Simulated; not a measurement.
**Simulated STM of Co monolayer on Hf(0001), started ferromagnetic**

Aim: Tersoff-Hamann images and vacuum spectra of Co monolayer on Hf(0001), started ferromagnetic.

Method: plane-wave DFT, PBE, built-in PAW, in the first sound run; inputs show where later runs differ.

### 1. The structure

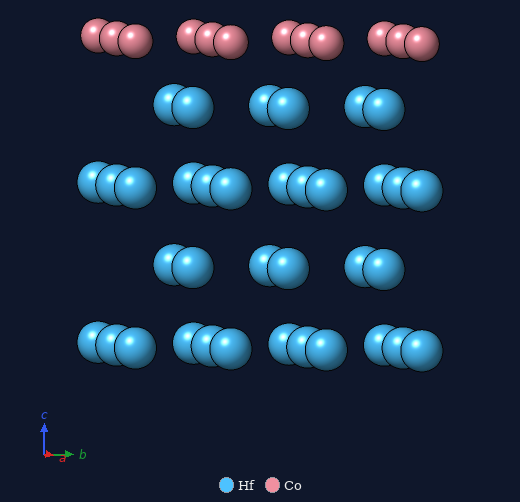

The cell as given, from the side, with the c axis up (hafnium blue, cobalt pink). 1×3×1 cells are drawn. Some periodic images of atoms are drawn too.

The cell holds 10 atoms: 8 Hf and 2 Co. Cell: a = 6.400 Å, b = 3.200 Å, c = 26.700 Å, α = 90.0°, β = 90.0°, γ = 60.0°. Vacuum lies along c.

### 2. Relaxing the slab

The structure is relaxed first, because levels and dipoles at a surface follow the positions of the outer atoms.

File input.yaml:

```yaml
crystal:
  lattice:
    - [6.4, 0.0, 0.0]
    - [1.6, 2.7712812921, 0.0]
    - [0.0, 0.0, 26.6995584]
  atoms:
    - { symbol: Hf, position: [0.0, 0.0, 0.3183573253] }
    - { symbol: Hf, position: [0.5, 0.0, 0.3183573253] }
    - { symbol: Hf, position: [0.33333333, 0.66666667, 0.4131603914] }
    - { symbol: Hf, position: [0.83333333, 0.66666667, 0.4131603914] }
    - { symbol: Hf, position: [0.0, 0.0, 0.5079634576] }
    - { symbol: Hf, position: [0.5, 0.0, 0.5079634576] }
    - { symbol: Hf, position: [0.33333333, 0.66666667, 0.6027665237] }
    - { symbol: Hf, position: [0.83333333, 0.66666667, 0.6027665237] }
    - { symbol: Co, position: [0.0, 0.0, 0.6816426747], spin: 3.0 }
    - { symbol: Co, position: [0.5, 0.0, 0.6816426747], spin: 3.0 }
magnetization:
  spin_polarized: true
kpoints:
  mp_grid: { grid: [5, 10, 1] }
hamiltonian:
  xc: pbe
scf:
  occupations: { method: fermi_dirac, width: 0.1 }
  convergence: { dr2_threshold: 1.0e-08 }
efield:
  axis: 3
  dipole_correction: true
  ramp_position: 0.97
  ramp_width: 0.06
relax:
  f_tol: 0.015
  max_steps: 90
  constraints: [{ sites: [0, 1, 2, 3] }]
output:
  write_potential: true
  write_density: true
  volumetric_format: npy
```

Launch:

```console
$ dft run input.yaml --threads 4 --pin off --max-ram 12288MiB --backend cpu --events-out ev --progress --plain --runs-dir out
```

Numbers of over 12 decimals in the logs are rounded to 6 here.

The log of the run:

```text
Engine: dft, aarch64-unknown-linux-gnu
Pseudopotentials: kind: paw
Pseudopotential: Hf, paw, valence charge 26, recommended cutoff 420 eV (normal), Hf.paw
Pseudopotential: Co, paw, valence charge 17, recommended cutoff 420 eV (normal), Co.paw
Functional definition: PBE
  parameter kappa = 0.804
  parameter beta = 0.066725
  exchange = pbe_x(kappa = kappa, mu = beta*pi^2/3)
  correlation = pbe_c(beta = beta)
Crystal: 10 atoms, lattice volume = 473.549 Å³
Basis set: ecut = 420 eV, 9297 PW (Γ), exchange–correlation on 90×48×360 points (8 copies of the dense FFT grid, shifted against one another)
Bands: 149, of which v1, the nominal top of the filled ones, is band 121 counted from 1 (120 counted from 0)
Symmetry: 4 space group operations
k-points: 18 of 50 (time reversal used)
Non-local potential: Hf, projectors of the file, l = 0: 3, l = 1: 2, l = 2: 2, l = 3: 3
Non-local potential: Co, projectors of the file, l = 0: 3, l = 1: 2, l = 2: 3, l = 3: 1
PAW form: soft (Blöchl's): semilocal exchange-correlation on the pseudo side does not see the compensation charge
PAW one-centre angular grid: Hf, 590 points (default); XC on 64 Gauss nodes
PAW one-centre angular grid: Co, 590 points (default); XC on 64 Gauss nodes
Initial density: superposition of atomic densities (neutral atoms: chi_scale 0, normalization atom)
Starting moments: Σ|m| = 6 μB on 2 of 10 sites
Initial wavefunctions: pseudopotential atomic-orbital guess
Functional: x = pbe(κ = 0.804, μ = 0.219515), c = pbe(β = 0.066725)
SCF iter   1: F=—  HF=-136020.376982 eV  |F-HF|=—  |Δ(HF+E_count)|=         —  Δρ=1.95e-2 (↑1.95e-2 ↓1.82e-2)  dr2=7.88e1  dr2_m=4.50e-1  M=4.421 μB ∫|m|=5.546 μB  β_m=1.00  ethr=3.10e-3  p=-0.000 e·Å  D=-5.47e-8 V/Å  ΔV_dip=0.00 eV  dr2_dipole=4.74e0  V_vac-E_F(+/−)=6.66/6.66 eV  ⟨swp⟩=6.6  Hψ=18153  notcnv=0  defer=56
Mixer restart at iter 1: flushing history
efield: sawtooth ramp at fractional position 0.9700 (set: `efield.ramp_position`, or a place that a band, a saddle search or an elastic batch's reference lends), width 0.0600; the density the first Hamiltonian is built on has a dipole p = -0.000 e·Å; the dipole correction subtracts the counter field D = -5.47e-8 V/Å, which shifts the + side's vacuum level by +0.00 eV against the − side's; the planar-averaged density in the ramp window peaks in size at 1.5e-6 e/Å³
preconditioner: auto → LDOS  [metal: Δε(μ)=0.004 eV  Ē_g=15.812 eV  σ=0.100 eV  W_gap=0.01  n_scr=126 (ndim 8)  ℏωp=24.7 eV  f_vac=0.508  D(μ)=17.19/eV (n_scr^D=150)]
spin=Collinear: LDOS preconditioning applied to the charge; magnetization (m = ρ↑ − ρ↓) channel mixes plain (no charge-response kernel on spin).
SCF iter   2: F=—  HF=-136018.109429 eV  |F-HF|=—  |Δ(HF+E_count)|=    2.27e0  Δρ=1.26e-2 (↑1.26e-2 ↓1.08e-2)  dr2=2.93e1  dr2_m=7.62e-2  M=3.995 μB ∫|m|=5.487 μB  β_m=0.49  ethr=3.10e-3  p=-0.003 e·Å  D=-1.03e-3 V/Å  ΔV_dip=0.03 eV  dr2_dipole=1.82e0  V_vac-E_F(+/−)=5.53/5.50 eV  ⟨swp⟩=2.6  Hψ=7718  notcnv=0  defer=198
density mixer auto → msr1: a metal under ldos (density of states about μ 1.56 of a free-electron gas's, 126 screened modes)
SCF iter   3: F=—  HF=-136017.778031 eV  |F-HF|=—  |Δ(HF+E_count)|=   3.31e-1  Δρ=5.36e-3 (↑5.30e-3 ↓5.36e-3)  dr2=5.89e0  dr2_m=3.93e-2  M=3.458 μB ∫|m|=5.068 μB  β_m=0.56  ethr=3.10e-3  p=-0.020 e·Å  D=-7.69e-3 V/Å  ΔV_dip=0.21 eV  dr2_dipole=2.60e0  V_vac-E_F(+/−)=4.01/3.81 eV  ⟨swp⟩=3.5  Hψ=7898  notcnv=0  defer=191
SCF iter   4: F=—  HF=-136017.909378 eV  |F-HF|=—  |Δ(HF+E_count)|=   1.31e-1  Δρ=5.21e-3 (↑5.21e-3 ↓4.66e-3)  dr2=3.35e-1  dr2_m=8.18e-2  M=3.457 μB ∫|m|=4.864 μB  β_m=0.78  ethr=2.44e-3  p=0.013 e·Å  D=4.93e-3 V/Å  ΔV_dip=-0.13 eV  dr2_dipole=1.39e-1  V_vac-E_F(+/−)=4.10/4.23 eV  ⟨swp⟩=2.4  Hψ=6460  notcnv=0  defer=178
SCF iter   5: F=—  HF=-136018.175828 eV  |F-HF|=—  |Δ(HF+E_count)|=   2.66e-1  Δρ=4.76e-3 (↑3.45e-3 ↓4.76e-3)  dr2=8.76e-2  dr2_m=5.71e-2  M=3.357 μB ∫|m|=4.502 μB  β_m=0.76  ethr=1.39e-4  p=0.035 e·Å  D=1.32e-2 V/Å  ΔV_dip=-0.35 eV  dr2_dipole=3.07e-3  V_vac-E_F(+/−)=3.99/4.35 eV  ⟨swp⟩=2.0  Hψ=10467  notcnv=0  defer=179
SCF iter   6: F=—  HF=-136018.135876 eV  |F-HF|=—  |Δ(HF+E_count)|=         —  Δρ=4.76e-3 (↑3.22e-3 ↓4.76e-3)  dr2=5.00e-2  dr2_m=6.64e-2  M=3.240 μB ∫|m|=4.294 μB  β_m=0.76  ethr=3.62e-5  p=0.032 e·Å  D=1.22e-2 V/Å  ΔV_dip=-0.33 eV  dr2_dipole=1.87e-2  V_vac-E_F(+/−)=4.02/4.34 eV  ⟨swp⟩=2.7  Hψ=11494  notcnv=0  defer=183
SCF iter   7: F=—  HF=-136018.139950 eV  |F-HF|=—  |Δ(HF+E_count)|=   4.07e-3  Δρ=1.38e-3 (↑1.38e-3 ↓7.46e-4)  dr2=1.58e-2  dr2_m=1.90e-3  M=3.246 μB ∫|m|=4.242 μB  β_m=0.73  ethr=2.07e-5  p=0.033 e·Å  D=1.27e-2 V/Å  ΔV_dip=-0.34 eV  dr2_dipole=3.59e-3  V_vac-E_F(+/−)=3.98/4.32 eV  ⟨swp⟩=2.0  Hψ=7812  notcnv=0  defer=183
SCF iter   8: F=—  HF=-136018.133110 eV  |F-HF|=—  |Δ(HF+E_count)|=   6.84e-3  Δρ=5.57e-4 (↑1.99e-4 ↓5.57e-4)  dr2=4.63e-3  dr2_m=2.24e-4  M=3.234 μB ∫|m|=4.195 μB  β_m=0.70  ethr=6.54e-6  p=0.035 e·Å  D=1.32e-2 V/Å  ΔV_dip=-0.35 eV  dr2_dipole=2.24e-3  V_vac-E_F(+/−)=3.99/4.34 eV  ⟨swp⟩=2.1  Hψ=10183  notcnv=0  defer=183
SCF iter   9: F=—  HF=-136018.132770 eV  |F-HF|=—  |Δ(HF+E_count)|=   3.39e-4  Δρ=2.47e-4 (↑2.42e-4 ↓2.47e-4)  dr2=2.18e-3  dr2_m=3.97e-5  M=3.234 μB ∫|m|=4.188 μB  β_m=0.65  ethr=1.91e-6  p=0.036 e·Å  D=1.38e-2 V/Å  ΔV_dip=-0.37 eV  dr2_dipole=3.48e-4  V_vac-E_F(+/−)=3.98/4.35 eV  ⟨swp⟩=2.1  Hψ=9767  notcnv=0  defer=183
SCF iter  10: F=—  HF=-136018.132724 eV  |F-HF|=—  |Δ(HF+E_count)|=   4.63e-5  Δρ=1.08e-4 (↑3.65e-5 ↓1.08e-4)  dr2=7.52e-5  dr2_m=1.93e-5  M=3.234 μB ∫|m|=4.182 μB  β_m=0.82  ethr=9.00e-7  p=0.036 e·Å  D=1.38e-2 V/Å  ΔV_dip=-0.37 eV  dr2_dipole=1.41e-5  V_vac-E_F(+/−)=3.99/4.36 eV  ⟨swp⟩=2.0  Hψ=6283  notcnv=0  defer=183
SCF iter  11: F=—  HF=-136018.132754 eV  |F-HF|=—  |Δ(HF+E_count)|=   3.04e-5  Δρ=4.88e-5 (↑2.06e-5 ↓4.88e-5)  dr2=1.96e-5  dr2_m=2.49e-6  M=3.238 μB ∫|m|=4.184 μB  β_m=0.84  ethr=3.11e-8  p=0.036 e·Å  D=1.38e-2 V/Å  ΔV_dip=-0.37 eV  dr2_dipole=2.92e-6  V_vac-E_F(+/−)=3.99/4.36 eV  ⟨swp⟩=3.2  Hψ=11040  notcnv=0  defer=180
SCF iter  12: F=—  HF=-136018.132758 eV  |F-HF|=—  |Δ(HF+E_count)|=   3.88e-6  Δρ=2.21e-5 (↑1.65e-5 ↓2.21e-5)  dr2=1.93e-5  dr2_m=8.91e-7  M=3.239 μB ∫|m|=4.186 μB  β_m=0.78  ethr=8.10e-9  p=0.036 e·Å  D=1.39e-2 V/Å  ΔV_dip=-0.37 eV  dr2_dipole=1.01e-5  V_vac-E_F(+/−)=3.99/4.36 eV  ⟨swp⟩=2.3  Hψ=9833  notcnv=0  defer=180
[...]
SCF iter   5: F=—  HF=-136018.723037 eV  |F-HF|=—  |Δ(HF+E_count)|=   9.01e-5  Δρ=1.07e-4 (↑3.91e-5 ↓1.07e-4)  dr2=8.75e-5  dr2_m=1.72e-5  M=2.214 μB ∫|m|=3.121 μB  β_m=0.63  ethr=1.42e-7  p=0.029 e·Å  D=1.10e-2 V/Å  ΔV_dip=-0.29 eV  dr2_dipole=1.49e-7  V_vac-E_F(+/−)=4.08/4.37 eV  ⟨swp⟩=2.1  Hψ=8394  notcnv=0  defer=213
SCF iter   6: F=—  HF=-136018.723019 eV  |F-HF|=—  |Δ(HF+E_count)|=   1.86e-5  Δρ=2.58e-5 (↑2.58e-5 ↓2.32e-5)  dr2=1.09e-5  dr2_m=2.23e-6  M=2.213 μB ∫|m|=3.121 μB  β_m=0.68  ethr=3.62e-8  p=0.029 e·Å  D=1.10e-2 V/Å  ΔV_dip=-0.29 eV  dr2_dipole=5.75e-6  V_vac-E_F(+/−)=4.08/4.37 eV  ⟨swp⟩=2.0  Hψ=8181  notcnv=0  defer=213
SCF iter   7: F=—  HF=-136018.723018 eV  |F-HF|=—  |Δ(HF+E_count)|=   3.92e-7  Δρ=1.17e-5 (↑5.40e-6 ↓1.17e-5)  dr2=1.81e-6  dr2_m=7.27e-8  M=2.213 μB ∫|m|=3.121 μB  β_m=0.66  ethr=4.52e-9  p=0.029 e·Å  D=1.11e-2 V/Å  ΔV_dip=-0.30 eV  dr2_dipole=4.76e-7  V_vac-E_F(+/−)=4.08/4.37 eV  ⟨swp⟩=2.0  Hψ=6530  notcnv=0  defer=213
SCF iter   8: F=—  HF=-136018.723019 eV  |F-HF|=—  |Δ(HF+E_count)|=   3.99e-7  Δρ=5.18e-6 (↑5.18e-6 ↓1.92e-6)  dr2=4.37e-7  dr2_m=2.25e-8  M=2.213 μB ∫|m|=3.121 μB  β_m=0.61  ethr=7.49e-10  p=0.029 e·Å  D=1.11e-2 V/Å  ΔV_dip=-0.30 eV  dr2_dipole=2.00e-7  V_vac-E_F(+/−)=4.08/4.37 eV  ⟨swp⟩=2.0  Hψ=7539  notcnv=0  defer=213
SCF iter   9: F=—  HF=-136018.723019 eV  |F-HF|=—  |Δ(HF+E_count)|=   4.54e-7  Δρ=2.93e-6 (↑1.70e-6 ↓2.93e-6)  dr2=3.41e-8  dr2_m=2.16e-8  M=2.213 μB ∫|m|=3.122 μB  β_m=0.73  ethr=1.81e-10  p=0.029 e·Å  D=1.11e-2 V/Å  ΔV_dip=-0.30 eV  dr2_dipole=1.61e-8  V_vac-E_F(+/−)=4.08/4.37 eV  ⟨swp⟩=2.0  Hψ=7508  notcnv=0  defer=213
SCF iter  10: F=—  HF=-136018.723019 eV  |F-HF|=—  |Δ(HF+E_count)|=   9.59e-8  Δρ=7.06e-7 (↑7.06e-7 ↓5.13e-7)  dr2=1.85e-8  dr2_m=1.04e-9  M=2.213 μB ∫|m|=3.122 μB  β_m=0.76  ethr=1.41e-11  p=0.029 e·Å  D=1.11e-2 V/Å  ΔV_dip=-0.30 eV  dr2_dipole=1.12e-8  V_vac-E_F(+/−)=4.08/4.37 eV  ⟨swp⟩=2.1  Hψ=9024  notcnv=0  defer=213
SCF iter  11: F=—  HF=-136018.723019 eV  |F-HF|=—  |Δ(HF+E_count)|=   6.81e-9  Δρ=7.37e-7 (↑4.37e-7 ↓7.37e-7)  dr2=2.26e-9  dr2_m=1.30e-9  M=2.213 μB ∫|m|=3.122 μB  β_m=0.81  ethr=7.66e-12  p=0.029 e·Å  D=1.11e-2 V/Å  ΔV_dip=-0.30 eV  dr2_dipole=8.08e-10  V_vac-E_F(+/−)=4.08/4.37 eV  ⟨swp⟩=2.1  Hψ=6269  notcnv=0  defer=213
SCF iter  12: F=—  HF=-136018.723019 eV  |F-HF|=—  |Δ(HF+E_count)|=   3.87e-9  Δρ=1.07e-6 (↑2.94e-7 ↓1.07e-6)  dr2=2.07e-8  dr2_m=9.06e-10  M=2.214 μB ∫|m|=3.122 μB  β_m=0.69  ethr=1.00e-12  p=0.029 e·Å  D=1.11e-2 V/Å  ΔV_dip=-0.30 eV  dr2_dipole=8.01e-9  V_vac-E_F(+/−)=4.08/4.37 eV  ⟨swp⟩=2.1  Hψ=9715  notcnv=0  defer=213
SCF iter  13: F=-136018.723019 eV  HF=-136018.723019 eV  |F-HF|=5.06e-9  |Δ(HF+E_count)|=  2.33e-10  Δρ=4.76e-7 (↑2.32e-7 ↓4.76e-7)  dr2=4.35e-9  dr2_m=1.67e-10  M=2.214 μB ∫|m|=3.122 μB  ethr=1.00e-12  p=0.029 e·Å  D=1.11e-2 V/Å  ΔV_dip=-0.30 eV  dr2_dipole=1.40e-9  V_vac-E_F(+/−)=4.08/4.37 eV  ⟨swp⟩=6.6  Hψ=35335  notcnv=0
SCF 4 converged in 13 iterations: F = -136018.723019 eV  dr2 = 4.35e-9
relax step   4: F+E_penalty+E_count = -136018.72301926 eV  Δ(F+E_penalty+E_count) = -1.628e-3 eV  max|allowed force component| = 2.640e-3 eV/Å  Δτ_max = 0.0246 Å  (13 SCF iters, accepted)
NSCF: frozen V_eff on 18 k-points
the band table was solved once a step of the walk had ended and its energy, with any forces and stress, was formed, with the checks that follow a solve (22552 applications of the Hamiltonian). They found nothing against the state; the energy, forces and stress were not computed again (output.eigenvalues in the input reference)
WARN: The output density's exchange-correlation potential varies sharply where the density is thin. Do not read a vacuum level from v_tot or v_xc, or from such a field of the output density. On a cell that repeats whose density bears no net charge and no dipole along the vacuum's axis use v_es (v_loc + v_h of the components); under efield.dipole_correction with no amplitude use v_es + v_field, which holds any externa [...]
SCF converged after 13 iterations
Magnetization: 2.2136 μB (122.1068 up, 119.8932 down)
Absolute magnetization: 3.1275 μB (∫|ρ↑−ρ↓|, with the PAW one-centre terms)
Spin contamination: 0.5538 ħ² per cell (⟨S²⟩ above its minimum at these occupations)
Per-site moments (μB) at R_I (Å): [(-0.00741929, 1.292666), (-0.00741929, 1.292666), (-0.000673741, 1.292666), (-0.000673741, 1.292666), (0.031269, 1.301652), (0.031269, 1.301652), (-0.065956, 1.044243), (-0.065956, 1.044243), (1.203564, 1.044243), (1.203564, 1.044243)]
Free energy (F): -136018.723019 eV
Harris-Foulkes:  -136018.723019 eV  (|F-HF|=5.06e-9)
Internal energy: -136018.299607 eV  (E = F + TS)
E sigma→0 (E₀):  -136018.511313 eV
Entropy (-TS):   -0.423412 eV (-42.341 meV/atom)
Fermi energy:    6.000656 eV
Dipole field:    D = 0.011121 V/Å  (p = 0.029102 e·Å, saw-weighted, corrected)
Work function:   Φ+ = 4.0759 eV   Φ− = 4.3729 eV
Levels:          The Fermi level and band energies are counted from a zero that moves with the ramp; work functions are not
--- Per-component energies (eV) ---
  E_band       = -3489.849372
  E_kinetic    = 4295.917778
  E_local      = -479193.156024  (includes V_loc(G=0)·N_el)
  E_nonlocal   = -9032.509454
  E_hartree    = 236295.537069
  E_xc         = -2710.972514
  E_vxc        = -2528.888855  (∫ρ·V_xc dr)
  E_paw        = -58463.951809  (= ΣΔE_a)
  E_vpaw       = 10377.105713  (= ΣTr[D̂ρ^β])
  E_aug_tail   = 0.000141  (compensation charges beyond the density's cutoff)
  E_efield     = 0.000162  (sawtooth field / dipole correction)
  E_vefield    = 0.618225  (∫n·V_field dr)
  E_ewald      = 172790.835045
  E_smearing   = -0.423412  (= −TS)
  E_closure    = -0.000000  (closes the sum)
  Σ components = -136018.723019   (vs F -136018.723019, Δ=0.00e0)
--- Forces (eV/Å), atoms counted from 1 ---
  atom   1  Hf    -0.00000001     0.00000001     0.58645557
  atom   2  Hf    -0.00000001     0.00000001     0.58645557
  atom   3  Hf     0.00000009    -0.00000005    -0.58234430
  atom   4  Hf     0.00000009    -0.00000005    -0.58234430
  atom   5  Hf    -0.00000003     0.00000002    -0.00263975
  atom   6  Hf    -0.00000003     0.00000002    -0.00263975
  atom   7  Hf     0.00000000    -0.00000000    -0.00029911
  atom   8  Hf     0.00000000    -0.00000000    -0.00029911
  atom   9  Co    -0.00000006     0.00000003    -0.00120019
  atom  10  Co    -0.00000006     0.00000003    -0.00120019
  max |Σ_I F_I| component: 5.56e-5 eV/Å
--- Band table (eV; the first three rows and the last of 36) ---
  k-point 0 ↑: bands = [... 117 lower, 5.1874, 5.7414, 5.9544, 6.3578, 6.4179, 6.4589, 7.0979, 7.1967, ... 24 higher]
  k-point 1 ↑: bands = [... 117 lower, 5.2691, 5.8548, 5.8730, 6.1280, 6.2319, 6.4263, 6.7257, 6.7595, ... 24 higher]
  k-point 2 ↑: bands = [... 117 lower, 5.4512, 5.4693, 5.6091, 5.6604, 5.9297, 6.0454, 6.2998, 6.3055, ... 24 higher]
  k-point 17 ↓: bands = [... 117 lower, 5.5812, 5.7800, 5.7800, 5.8249, 5.8249, 6.3769, 6.3769, 6.7471, ... 24 higher]
--- Relaxed structure (4 steps of the walk, 4 accepted, 0 SCFs on fresh bases) ---
  F+E_penalty+E_count = -136018.72301926 eV   max|allowed force component| = 2.640e-3 eV/Å
  atoms:
    - { symbol: Hf, position: [0.0, 0.0, 0.318357] }
    - { symbol: Hf, position: [0.5, 0.0, 0.318357] }
    - { symbol: Hf, position: [0.33333333, 0.66666667, 0.413160] }
    - { symbol: Hf, position: [0.833333, 0.666667, 0.413160] }
    - { symbol: Hf, position: [1.6206166876353432e-8, -1.620616687716227e-8, 0.508972] }
    - { symbol: Hf, position: [0.500000, -1.620616687716227e-8, 0.508972] }
    - { symbol: Hf, position: [0.333333, 0.666667, 0.607088] }
    - { symbol: Hf, position: [0.833333, 0.666667, 0.607088] }
    - { symbol: Co, position: [3.5517227373770575e-8, -3.5517227365961024e-8, 0.671908] }
    - { symbol: Co, position: [0.500000, -3.5517227365961024e-8, 0.671908] }
```

Elapsed: 11 min, on 4 threads of Arm Neoverse V1, shared host; peak memory 2.8 GiB; 44 min of CPU time.

Step by step:

```csv
step,energy less that of the first step (eV),largest force component (eV/Å)
1,0.0000,1.3935
2,-0.5767,0.1743
3,-0.5886,0.0669
4,-0.5903,0.0026
```

The run keeps the 4 symmetry operations that it works with, so distortions that break them were not tested.

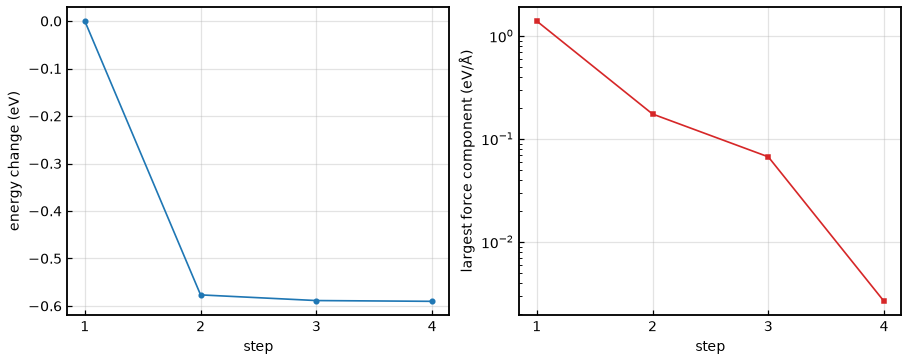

Energy and largest force along the relaxation.

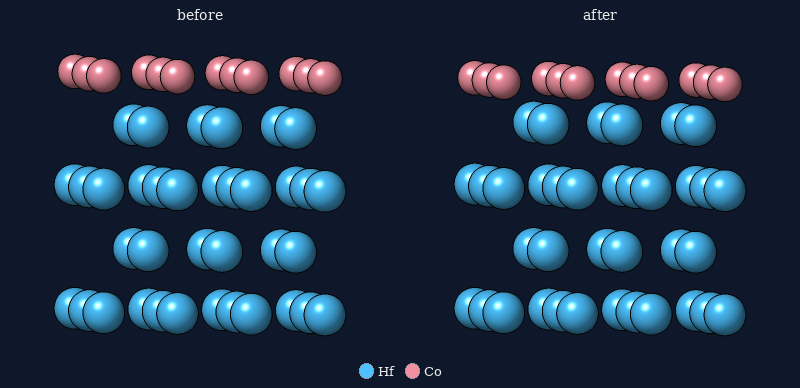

Before and after, at one scale.

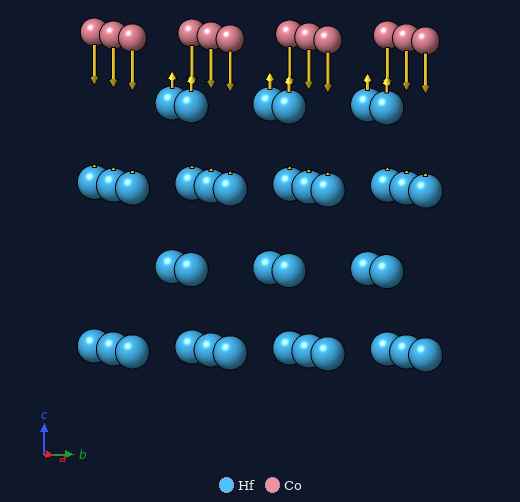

Displacements in the relaxation, exaggerated; the longest in the cell stands for 0.26 Å. 1×3×1 cells are drawn. Some periodic images of atoms are drawn too.

The atoms that moved most (Å):

```csv
atom,dx,dy,dz,length
Co9,0.000,0.000,-0.260,0.260
Co10,0.000,0.000,-0.260,0.260
Hf7,0.000,0.000,0.115,0.115
Hf8,0.000,0.000,0.115,0.115
Hf5,0.000,0.000,0.027,0.027
Hf6,0.000,0.000,0.027,0.027
```

This step gave:

* energy at zero smearing: -136018.5113 eV
* total moment: 2.214 μB
* work function, upper face: 4.076 eV
* work function, lower face: 4.373 eV
* dipole along the normal: 0.02910 e·Å
* step between the vacuum levels: -0.2969 eV

Site moment by atom:

```csv
atom,site moment (μB)
Hf1,-0.01
Hf2,-0.01
Hf3,0.00
Hf4,0.00
Hf5,0.03
Hf6,0.03
Hf7,-0.07
Hf8,-0.07
Co9,1.20
Co10,1.20
```

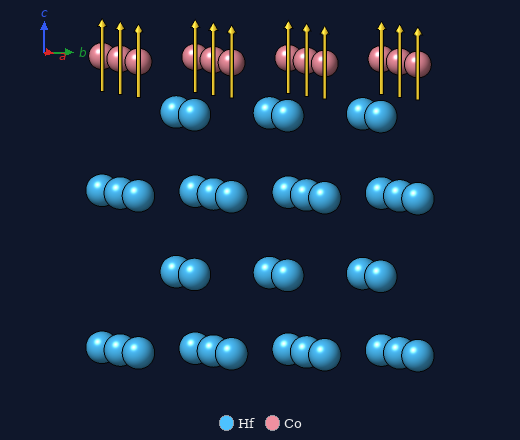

Site moment as arrows, the longest 1.20 μB. Up and down stand for the sign. Arrows give size and sign along the axis of quantisation, drawn up and down the page. 1×3×1 cells are drawn. Some periodic images of atoms are drawn too.

The relaxation took 4 steps and lowered the energy by 0.59 eV; the largest force on the free atoms ends at 0.0026 eV/Å.

The work function of the upper face is 4.08 eV.

(Part 1 of 5 ends here.)

[Logs are printed without paths, hosts, clocks, repeated set-up lines and the standing remarks that a program may print on its own settings, such as how far it seeks lower states.]

[Hosts, paths, dates, database ids (printed as entryN), source tags and the programs' standing remarks are cut or masked in the printed files.]
